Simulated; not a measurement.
# InTe monolayer: optical mode 7 E' single part against strain, fitted and tested on a withheld row

System: InTe monolayer, 2 In and 2 Te in the cell. From the study “InTe monolayer under uniaxial strain along the armchair direction, normal to a, with the width clamped”.

Method: DFT PBE, scalar-relativistic, plane waves, PAW; PAW set soft_1. Settings shared by all rows: cutoff 420 eV, 9×9×1 k-mesh. The width is clamped, so the contraction across the strain that a free sheet shows is left out. These are harmonic frequencies at zero temperature: anharmonic shifts, linewidths and thermal expansion are left out. Spin-orbit coupling is left out, which can matter for the heavy elements here. The starting cell was built on a prototype and not taken from a measurement. Only the zone centre was solved, so an instability at another wavevector cannot show here. In a sheet the LO-TO splitting vanishes at the zone centre, so no such term is missing here.

Optical modes are counted from below at rest and tracked from member to member by their patterns, and modes that stay within 0.3 cm⁻¹ of each other stand once; the cell is clamped and the atoms are relaxed.

Results; the value marked ? is withheld:

```tsv
strain (%)	optical mode 7 E' single part (cm⁻¹)
-3	?
-2	136.31
-1	135.59
0	134.89
1	134.16
2	133.45
3	132.77
4	132.08
5	131.41
```

**Question.** Fit the rows given and predict the optical mode 7 E' single part at strain = -3 %.

**Law.** A mode that keeps its pattern shifts smoothly with strain, linearly at first; a cubic holds the slope and its change. In symbols, ω = c0 + c1 x + c2 x² + c3 x³, x in %, with optical mode 7 E' single part in cm⁻¹.

**Fit.** Least squares on 8 rows gives c0 = 134.878, c1 = -0.71496, c2 = 0.0015476 and c3 = 5.5556e-4.

```tsv
strain (%)	computed	fit	computed − fit
-2	136.31	136.310	0.000
-1	135.59	135.594	-0.004
0	134.89	134.878	0.012
1	134.16	134.165	-0.005
2	133.45	133.459	-0.009
3	132.77	132.762	0.008
4	132.08	132.078	0.002
5	131.41	131.411	-0.001
```

At zero strain the mode shifts by -0.715 cm⁻¹, or -0.53 %, for each percent of strain.

**Prediction.** At strain = -3 % the law predicts 137.022 cm⁻¹. The computed value is 137.04 cm⁻¹, 0.018 above the prediction (under 0.1 % of it). The row lies beyond the fitted rows, so this is an extrapolation. The miss is 2.8 times the rms residual of the fit, 0.006.

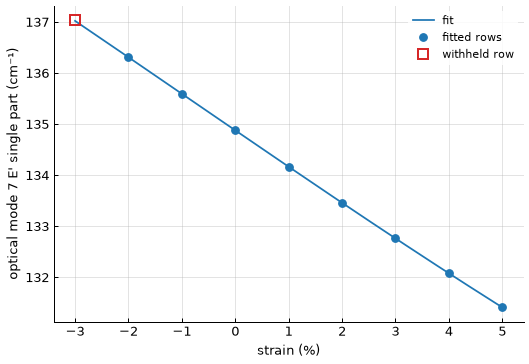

The rows, the fitted law and the withheld row.

Wall times in the study that this comes from, which may hold more runs than are used here (PBE, InTe, 4 atoms, k-mesh 9×9×1, cutoff 420 eV), all on 4 threads of Intel Xeon Platinum 8488C (Sapphire Rapids), shared host:

| run | runs | wall time |
| --- | --- | --- |
| cell relaxation | 2 | 13 to 34 s each |
| DFPT phonons | 9 | 94 s to 2.3 min each |
| relaxation of atoms | 8 | 33 to 43 s each |

[Logs are printed without paths, hosts, clocks, repeated set-up lines and the standing remarks that a program may print on its own settings, such as how far it seeks lower states.]

[Hosts, paths, dates, database ids (printed as entryN), source tags and the programs' standing remarks are cut or masked in the printed files.]
